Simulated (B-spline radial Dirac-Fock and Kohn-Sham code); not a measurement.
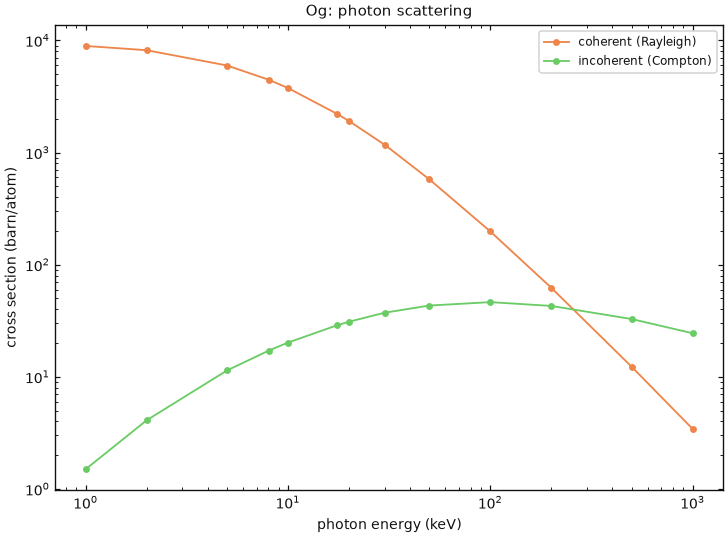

Coherent and incoherent photon scattering cross sections against photon energy, computed at the marked points and joined by straight lines. The figure is for neutral oganesson. Method: Thomson × f² and Klein–Nishina × S on Dirac–Fock densities, without anomalous dispersion (computed with a radial B-spline solver).

Coherent scattering falls from 8920 b at 1.00 keV to 3.43 b at 1.00 MeV. Incoherent scattering is largest at 100 keV among the points computed (46.4 b), and it overtakes the coherent part between 200 keV and 500 keV.
